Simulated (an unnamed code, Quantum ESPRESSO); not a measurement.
## Mode couplings of Al (Fm-3m) in a second program

Aim: mode couplings and λ of Al (Fm-3m) by double-delta sums in Quantum ESPRESSO.

Program: the unnamed code and Quantum ESPRESSO 7.5. Level of theory: DFT PBE, scalar-relativistic, plane waves, PAW, in the first sound run; inputs show where later runs differ. Results are calculated unless marked as measured.

### Step 1. The starting structure

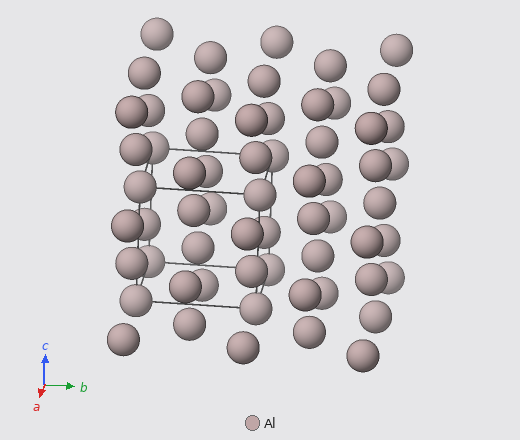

The starting structure, seen slightly off an axis (aluminium light grey). 2×2×2 cells are drawn. This picture shows the conventional cell, with its axes. Some periodic images of atoms are drawn too.

### Step 2. Relaxation

Lattice constant and positions set the bands and the force constants, so the cell is relaxed first.

Input file input.yaml:

```yaml
crystal:
  lattice:
    - [0.0, 2.024805, 2.024805]
    - [2.024805, 0.0, 2.024805]
    - [2.024805, 2.024805, 0.0]
  atoms:
    - { symbol: Al, position: [0.0, 0.0, 0.0] }
kpoints:
  mp_grid: { grid: [12, 12, 12] }
hamiltonian:
  xc: pbe
scf:
  occupations: { method: gaussian, width: 0.1 }
output:
  forces: true
  stress: true
  eigenvalues: true
relax:
  adjacent_minimum: "off"
  f_tol: 0.005
  max_steps: 80
  cell: { stress_tol: 0.05 }
```

The run is started by

```bash
$ dft run input.yaml --threads 4 --pin off --max-ram 8192MiB --backend cpu --events-out ev --progress --plain --runs-dir out
```

Numbers of over 12 decimals in the logs are rounded to 6 here.

What it wrote:

```text
[the first part of the log is left out]
  E_local      = 9.845108  (includes V_loc(G=0)·N_el)
  E_nonlocal   = 10.334914
  E_hartree    = 0.104552
  E_xc         = -39.719159
  E_vxc        = -28.939139  (∫ρ·V_xc dr)
  E_paw        = -467.335758  (= ΣΔE_a)
  E_vpaw       = -3.659708  (= ΣTr[D̂ρ^β])
  E_aug_tail   = -0.000002  (compensation charges beyond the density's cutoff)
  E_ewald      = -73.459896
  E_smearing   = -0.001609  (= −TS)
  E_closure    = 0.000000  (closes the sum)
  Σ components = -537.510982   (vs F -537.510982, Δ=0.00e0)
--- Forces (eV/Å), atoms counted from 1 ---
  atom   1  Al     0.00000000     0.00000000     0.00000000
  max |Σ_I F_I| component: 1.44e-32 eV/Å
--- Stress (GPa, compression-positive) ---
       -0.002916      -0.000000       0.000000
        0.000000      -0.002916       0.000000
        0.000000      -0.000000      -0.002916
  P = ⅓ Tr σ = -0.0029 GPa (-0.029 kbar)
--- Band table (eV; the first three rows and the last of 72) ---
  k-point 0: bands = ["-3.1904", "20.4309", "20.4309", "20.4309", "22.0083", "22.0083"]
  k-point 1: bands = ["-3.0020", "17.8742", "19.8930", "19.8930", "22.6550", "22.8301"]
  k-point 2: bands = ["-2.4385", "14.5370", "19.2119", "19.2119", "22.4711", "23.8539"]
  k-point 71: bands = ["7.0789", "7.0789", "8.0895", "9.0179", "23.6507", "23.6507"]
--- Relaxed structure (3 steps of the walk, 3 accepted, 1 SCFs on fresh bases) ---
  F+E_penalty+E_count = -537.51098192 eV   max|allowed force component| = 0.000e0 eV/Å   (the final SCF, on the basis selected at the relaxed cell)
  cell:  # Å, volume = 16.5372 Å³
    - [0, 2.022136, 2.022136]
    - [2.022136, 0, 2.022136]
    - [2.022136, 2.022136, 0]
  atoms:
    - { symbol: Al, position: [0.0, 0.0, 0.0] }
```

Run time: 0.75 s. Hardware: 4 threads of Arm Neoverse V2, shared host; peak memory 0.25 GiB.

Step by step:

```
step  energy less that of the first step (eV)  largest force component (eV/Å)  pressure (GPa)  volume (Å³)
   1                                   0.0000                          0.0000           -0.32        16.60
   2                                  -0.0001                          0.0000            0.06        16.52
   3                                  -0.0001                          0.0000            0.00        16.54
   4                                  -0.0001                          0.0000            0.00        16.54
```

The log counts 1 steps on a newly chosen plane-wave basis, not all of them marked here; energy and pressure can jump at such steps.

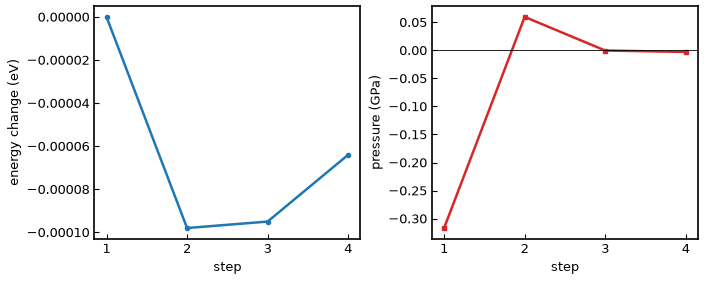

Energy and pressure along the relaxation.

```
conventional cell, symmetrised  before  after  change
                         a (Å)   4.050  4.044  -0.1 %
                         b (Å)   4.050  4.044  -0.1 %
                         c (Å)   4.050  4.044  -0.1 %
              volume (Å³/atom)   16.60  16.54  -0.4 %
```

Final coordinates:

```xyz
1
Lattice="0.0000 2.0221 2.0221 2.0221 0.0000 2.0221 2.0221 2.0221 0.0000" Properties=species:S:1:pos:R:3 pbc="T T T"
Al    0.0000    0.0000    0.0000
```

Numbers from this step:

```yaml
pressure: -0.002916 GPa
volume_per_atom: 16.54 Å³
metallic_on_mesh: yes
gap_on_the_k_mesh: 0 eV
```

The largest force is now zero by symmetry and the largest stress component 0.0029 GPa.

### Step 3. Ground state with pw.x

ph.x needs a tightly converged ground state on the same k mesh; the cell is that of the step before.

This step: DFT PBE, scalar-relativistic, plane waves, GBRV ultrasoft pseudopotentials (Quantum ESPRESSO 7.5).

Input file pw.in:

```
&CONTROL
  calculation = 'scf'
  prefix      = 'x'
  outdir      = './tmp'
  pseudo_dir  = './pseudo'
  tprnfor     = .true.
  tstress     = .true.
/
&SYSTEM
  ibrav       = 0
  nat         = 1
  ntyp        = 1
  ecutwfc     = 45.0
  ecutrho     = 360.0
  occupations = 'smearing'
  smearing    = 'fd'
  degauss     = 0.00734986
  nbnd        = 8
/
&ELECTRONS
  conv_thr    = 1.0d-11
  mixing_beta = 0.5
/
ATOMIC_SPECIES
 Al     26.9815  Al.upf
CELL_PARAMETERS angstrom
     0.000000000    2.022135654    2.022135654
     2.022135654    0.000000000    2.022135654
     2.022135654    2.022135654    0.000000000
ATOMIC_POSITIONS crystal
 Al     0.000000000   0.000000000   0.000000000
K_POINTS automatic
 12 12 12 0 0 0
```

The run is started by

```bash
$ OMP_NUM_THREADS=1 mpirun -n 4 pw.x -nk 4 -in pw.in > pw.x.log
```

What it wrote:

```text
Program PWSCF v.7.5

     This program is part of the open-source Quantum ESPRESSO suite
     for quantum simulation of materials; please cite
         "P. Giannozzi et al., J. Phys.:Condens. Matter 21 395502 (2009);
         "P. Giannozzi et al., J. Phys.:Condens. Matter 29 465901 (2017);
         "P. Giannozzi et al., J. Chem. Phys. 152 154105 (2020);
     in publications or presentations arising from this work. More details at

     Message from routine setup:
     using ibrav=0 with symmetry is DISCOURAGED, use correct ibrav instead

     G-vector sticks info
     --------------------
     sticks:   dense  smooth     PW     G-vecs:    dense   smooth      PW
     Sum         733     361    121                12939     4573     893

     Using Slab Decomposition

     bravais-lattice index     =            0
     lattice parameter (alat)  =       5.4041  a.u.
     unit-cell volume          =     111.5983 (a.u.)^3
     number of atoms/cell      =            1
     number of atomic types    =            1
     number of electrons       =         3.00
     number of Kohn-Sham states=            8
     kinetic-energy cutoff     =      45.0000  Ry
     charge density cutoff     =     360.0000  Ry
     scf convergence threshold =      1.0E-11
     mixing beta               =       0.5000
     number of iterations used =            8  plain     mixing
     Exchange-correlation= SLA  PW   PBE  PBE
                           (   1   4   3   4   0   0   0)

     celldm(1)=   5.404110  celldm(2)=   0.000000  celldm(3)=   0.000000
     celldm(4)=   0.000000  celldm(5)=   0.000000  celldm(6)=   0.000000

     crystal axes: (cart. coord. in units of alat)
               a(1) = (   0.000000   0.707107   0.707107 )
               a(2) = (   0.707107   0.000000   0.707107 )
               a(3) = (   0.707107   0.707107   0.000000 )

     reciprocal axes: (cart. coord. in units 2 pi/alat)
               b(1) = ( -0.707107  0.707107  0.707107 )
               b(2) = (  0.707107 -0.707107  0.707107 )
               b(3) = (  0.707107  0.707107 -0.707107 )

     PseudoPot. # 1 for Al read from file:
     ./pseudo/Al.upf
     Pseudo is Ultrasoft + core correction, Zval =  3.0
     Using radial grid of  893 points,  3 beta functions with:
                l(1) =   0
                l(2) =   1
                l(3) =   2
     Q(r) pseudized with  8 coefficients,  rinner =    0.900   0.900   0.900
                                                       0.900   0.900

     atomic species   valence    mass     pseudopotential
     Al                3.00    26.98150     Al( 1.00)

     48 Sym. Ops., with inversion, found

   Cartesian axes

     site n.     atom                  positions (alat units)
         1        Al     tau(   1) = (   0.0000000   0.0000000   0.0000000  )

     number of k points=    72  Fermi-Dirac smearing, width (Ry)=  0.0073
                       cart. coord. in units 2pi/alat
        k(    1) = (   0.0000000   0.0000000   0.0000000), wk =   0.0011574
        k(    2) = (   0.0589256   0.0589256  -0.0589256), wk =   0.0092593
        k(    3) = (   0.1178511   0.1178511  -0.1178511), wk =   0.0092593
        k(    4) = (   0.1767767   0.1767767  -0.1767767), wk =   0.0092593
        k(    5) = (   0.2357023   0.2357023  -0.2357023), wk =   0.0092593
        k(    6) = (   0.2946278   0.2946278  -0.2946278), wk =   0.0092593
        k(    7) = (  -0.3535534  -0.3535534   0.3535534), wk =   0.0046296
        k(    8) = (   0.1178511   0.0000000  -0.0000000), wk =   0.0069444
        k(    9) = (   0.1767767   0.0589256  -0.0589256), wk =   0.0277778
        k(   10) = (   0.2357023   0.1178511  -0.1178511), wk =   0.0277778
        k(   11) = (   0.2946278   0.1767767  -0.1767767), wk =   0.0277778
        k(   12) = (   0.3535534   0.2357023  -0.2357023), wk =   0.0277778
        k(   13) = (  -0.2946278  -0.4124790   0.4124790), wk =   0.0277778
        k(   14) = (  -0.2357023  -0.3535534   0.3535534), wk =   0.0277778
        k(   15) = (  -0.1767767  -0.2946278   0.2946278), wk =   0.0277778
        k(   16) = (  -0.1178511  -0.2357023   0.2357023), wk =   0.0277778
[...]
k(   65) = (  -0.2357023  -0.4714045   0.7071068), wk =   0.0277778
        k(   66) = (  -0.1767767  -0.4124790   0.6481812), wk =   0.0555556
        k(   67) = (  -0.1178511  -0.3535534   0.5892557), wk =   0.0277778
        k(   68) = (  -0.1178511  -0.4714045   0.7071068), wk =   0.0277778
        k(   69) = (  -0.0589256  -0.4124790   0.6481812), wk =   0.0555556
        k(   70) = (   0.0000000  -0.3535534   0.5892557), wk =   0.0277778
        k(   71) = (  -0.7071068   0.2357023   0.0000000), wk =   0.0138889
        k(   72) = (  -0.7071068   0.3535534   0.0000000), wk =   0.0069444

     Dense  grid:    12939 G-vectors     FFT dimensions: (  36,  36,  36)

     Smooth grid:     4573 G-vectors     FFT dimensions: (  24,  24,  24)

     Initial potential from superposition of free atoms

     starting charge       2.9975, renormalised to       3.0000
     Starting wfcs are    4 randomized atomic wfcs +    4 random wfcs

     Self-consistent Calculation

     iteration #  1     ecut=    45.00 Ry     beta= 0.50
     Davidson diagonalization with overlap
     ethr =  1.00E-02,  avg # of iterations =  6.0

     Threshold (ethr) on eigenvalues was too large:
     Diagonalizing with lowered threshold

     Davidson diagonalization with overlap
     ethr =  2.05E-04,  avg # of iterations =  1.8

     total energy              =      -6.70904409 Ry
     estimated scf accuracy    <       0.00611633 Ry

     iteration #  2     ecut=    45.00 Ry     beta= 0.50
     Davidson diagonalization with overlap
     ethr =  2.04E-04,  avg # of iterations =  1.0

     total energy              =      -6.70867412 Ry
     estimated scf accuracy    <       0.00129817 Ry

     iteration #  3     ecut=    45.00 Ry     beta= 0.50
     Davidson diagonalization with overlap
     ethr =  4.33E-05,  avg # of iterations =  1.5

     total energy              =      -6.70872077 Ry
     estimated scf accuracy    <       0.00000347 Ry

     iteration #  4     ecut=    45.00 Ry     beta= 0.50
     Davidson diagonalization with overlap
     ethr =  1.16E-07,  avg # of iterations =  3.5

     total energy              =      -6.70872122 Ry
     estimated scf accuracy    <       0.00000004 Ry

     iteration #  5     ecut=    45.00 Ry     beta= 0.50
     Davidson diagonalization with overlap
     ethr =  1.19E-09,  avg # of iterations =  1.4

     total energy              =      -6.70872122 Ry
     estimated scf accuracy    <          6.1E-10 Ry

     iteration #  6     ecut=    45.00 Ry     beta= 0.50
     Davidson diagonalization with overlap
     ethr =  2.02E-11,  avg # of iterations =  1.4

     End of self-consistent calculation

          k = 0.0000 0.0000 0.0000 (   537 PWs)   bands (ev):

    -3.2694  20.4850  20.4850  20.4850  21.7584  21.7584  21.7584  24.3296

          k = 0.0589 0.0589-0.0589 (   555 PWs)   bands (ev):

    -3.0808  17.8472  19.8754  19.8754  22.4804  22.6443  22.6443  26.1115

          k = 0.1179 0.1179-0.1179 (   564 PWs)   bands (ev):

    -2.5163  14.5077  19.1646  19.1646  22.3129  23.6944  23.6944  25.0902

          k = 0.1768 0.1768-0.1768 (   570 PWs)   bands (ev):

    -1.5795  11.3193  18.7209  18.7209  22.0879  22.5173  22.5173  26.4521

          k = 0.2357 0.2357-0.2357 (   562 PWs)   bands (ev):

    -0.2770   8.3804  18.5801  18.5801  21.1492  21.1492  22.0654  25.0330

          k = 0.2946 0.2946-0.2946 (   577 PWs)   bands (ev):

     1.3816   5.7315  18.7487  18.7487  20.0484  20.0484  22.3341  23.8375

          k =-0.3536-0.3536 0.3536 (   568 PWs)   bands (ev):

     3.2707   3.5112  19.1474  19.1474  19.3365  19.3365  22.8713  22.9824

          k = 0.1179 0.0000-0.0000 (   556 PWs)   bands (ev):

    -3.0180  18.7249  18.7249  19.0707  21.1919  23.8654  23.8654  24.5610

          k = 0.1768 0.0589-0.0589 (   564 PWs)   bands (ev):

    -2.5789  15.7074  17.8497  19.1351  21.5472  22.6455  24.2676  25.1965

          k = 0.2357 0.1179-0.1179 (   568 PWs)   bands (ev):

    -1.7665  12.4901  17.2811  18.7824  20.5541  23.3886  24.2012  24.7408

          k = 0.2946 0.1768-0.1768 (   571 PWs)   bands (ev):

    -0.5863   9.4768  17.0264  18.5838  19.0195  23.3916  23.8803  25.5975

          k = 0.3536 0.2357-0.2357 (   580 PWs)   bands (ev):

     0.9532   6.7351  17.0882  17.7687  18.6792  22.2213  24.0331  25.3874

          k =-0.2946-0.4125 0.4125 (   570 PWs)   bands (ev):

     2.8351   4.3034  16.8349  17.4674  19.0929  21.3334  24.1148  24.8248

          k =-0.2357-0.3536 0.3536 (   573 PWs)   bands (ev):

     2.1725   5.0755  16.2262  18.1620  19.8295  20.7522  23.6089  25.4009

          k =-0.1768-0.2946 0.2946 (   577 PWs)   bands (ev):

     0.4009   7.6144  15.9470  19.1593  20.4921  20.8789  23.2567  26.3621

          k =-0.1179-0.2357 0.2357 (   572 PWs)   bands (ev):

    -1.0201  10.4466  16.0007  20.2721  20.7199  22.2145  23.1635  25.7756

          k =-0.0589-0.1768 0.1768 (   566 PWs)   bands (ev):

[...]
k =-0.0000-0.1179 0.1179 (   559 PWs)   bands (ev):

[...]
k = 0.2357 0.0000-0.0000 (   564 PWs)   bands (ev):

[...]
k = 0.2946 0.0589-0.0589 (   574 PWs)   bands (ev):

[...]
k = 0.3536 0.1179-0.1179 (   566 PWs)   bands (ev):

[...]
k = 0.4125 0.1768-0.1768 (   573 PWs)   bands (ev):

[...]
k =-0.2357-0.4714 0.4714 (   574 PWs)   bands (ev):

[...]
k =-0.1768-0.4125 0.4125 (   568 PWs)   bands (ev):

[...]
k =-0.1179-0.3536 0.3536 (   575 PWs)   bands (ev):

[...]
k =-0.0589-0.2946 0.2946 (   570 PWs)   bands (ev):

[...]
k = 0.0000-0.2357 0.2357 (   564 PWs)   bands (ev):

[...]
k = 0.3536 0.0000 0.0000 (   576 PWs)   bands (ev):

[...]
k = 0.4125 0.0589-0.0589 (   570 PWs)   bands (ev):

[...]
k = 0.4714 0.1179-0.1179 (   572 PWs)   bands (ev):

[...]
k =-0.1768-0.5303 0.5303 (   562 PWs)   bands (ev):

[...]
k =-0.1179-0.4714 0.4714 (   566 PWs)   bands (ev):

[...]
k =-0.0589-0.4125 0.4125 (   566 PWs)   bands (ev):

[...]
k = 0.0000-0.3536 0.3536 (   574 PWs)   bands (ev):

[...]
k = 0.4714 0.0000-0.0000 (   576 PWs)   bands (ev):

[...]
k = 0.5303 0.0589-0.0589 (   571 PWs)   bands (ev):

[...]
k =-0.1179-0.5893 0.5893 (   572 PWs)   bands (ev):

[...]
k =-0.0589-0.5303 0.5303 (   567 PWs)   bands (ev):

[...]
k = 0.5893 0.0000-0.0000 (   560 PWs)   bands (ev):

[...]
k = 0.0000-0.5893 0.5893 (   572 PWs)   bands (ev):

[...]
k =-0.7071 0.0000 0.0000 (   588 PWs)   bands (ev):

[...]
k = 0.2357 0.1179 0.0000 (   563 PWs)   bands (ev):

[...]
k = 0.2946 0.1768-0.0589 (   569 PWs)   bands (ev):

[...]
k = 0.3536 0.2357-0.1179 (   571 PWs)   bands (ev):

[...]
k = 0.3536 0.1179 0.0000 (   569 PWs)   bands (ev):

[...]
k = 0.4125 0.1768-0.0589 (   572 PWs)   bands (ev):

[...]
k = 0.0000-0.2357 0.3536 (   572 PWs)   bands (ev):

[...]
k = 0.4714 0.1179-0.0000 (   574 PWs)   bands (ev):

[...]
k =-0.1179-0.5893 0.7071 (   573 PWs)   bands (ev):

[...]
k =-0.0589-0.5303 0.6482 (   573 PWs)   bands (ev):

[...]
k =-0.0000-0.4714 0.5893 (   574 PWs)   bands (ev):

[...]
k =-0.7071 0.1179-0.0000 (   578 PWs)   bands (ev):

[...]
k =-0.2357-0.4714 0.7071 (   566 PWs)   bands (ev):

     1.6832   9.5956  11.0314  13.2262  20.6422  22.1452  24.1659  30.7034

          k =-0.1768-0.4125 0.6482 (   564 PWs)   bands (ev):

     3.3134   7.5150  10.6576  12.0540  21.3998  22.8119  24.4761  29.8629

          k =-0.1179-0.3536 0.5893 (   564 PWs)   bands (ev):

     5.1427   5.4124  10.8954  11.4203  21.7721  22.2886  26.6188  27.7307

          k =-0.1179-0.4714 0.7071 (   568 PWs)   bands (ev):

     3.8380   8.8990   9.6112  10.5286  19.9823  21.6509  25.9848  30.5807

          k =-0.0589-0.4125 0.6482 (   567 PWs)   bands (ev):

     5.6157   7.0363   8.7913  10.3189  20.9995  23.7553  25.1321  27.8064

          k = 0.0000-0.3536 0.5893 (   567 PWs)   bands (ev):

     5.0294   7.2705   8.7102  10.9737  21.7907  23.8249  24.9306  27.3401

          k =-0.7071 0.2357 0.0000 (   568 PWs)   bands (ev):

     5.8728   7.2408   8.6666  10.2041  19.7598  21.4688  27.7975  28.6991

          k =-0.7071 0.3536 0.0000 (   560 PWs)   bands (ev):

     7.0377   7.0377   8.0738   8.9449  23.6128  23.6128  24.0006  26.0487

     the Fermi energy is     7.7841 ev

!    total energy              =      -6.70872122 Ry
     estimated scf accuracy    <          7.0E-13 Ry
     smearing contrib. (-TS)   =      -0.00092630 Ry
     internal energy E=F+TS    =      -6.70779492 Ry

     The total energy is F=E-TS. E is the sum of the following terms:
     one-electron contribution =       2.97536766 Ry
     hartree contribution      =       0.00834832 Ry
     xc contribution           =      -4.29230816 Ry
     ewald contribution        =      -5.39920274 Ry

     convergence has been achieved in   6 iterations

     Forces acting on atoms (cartesian axes, Ry/au):

     atom    1 type  1   force =     0.00000000    0.00000000    0.00000000

     Total force =     0.000000     Total SCF correction =     0.000000

     Computing stress (Cartesian axis) and pressure

          total   stress  (Ry/bohr**3)                   (kbar)     P=       -0.66
  -0.00000446   0.00000000  -0.00000000           -0.66        0.00       -0.00
   0.00000000  -0.00000446   0.00000000            0.00       -0.66        0.00
  -0.00000000   0.00000000  -0.00000446           -0.00        0.00       -0.66

     Writing all to output data dir ./tmp/x.save/ :
     XML data file, charge density, pseudopotentials, collected wavefunctions

   JOB DONE.
```

Numbers from this step:

- pressure: -0.066 GPa

With these potentials, mesh and smearing the cell is at -0.066 GPa.

[end of part 1 of 4]

[Logs are printed without paths, hosts, clocks, repeated set-up lines and the standing remarks that a program may print on its own settings, such as how far it seeks lower states.]

[Hosts, paths, dates, database ids (printed as entryN), source tags and the programs' standing remarks are cut or masked in the printed files.]
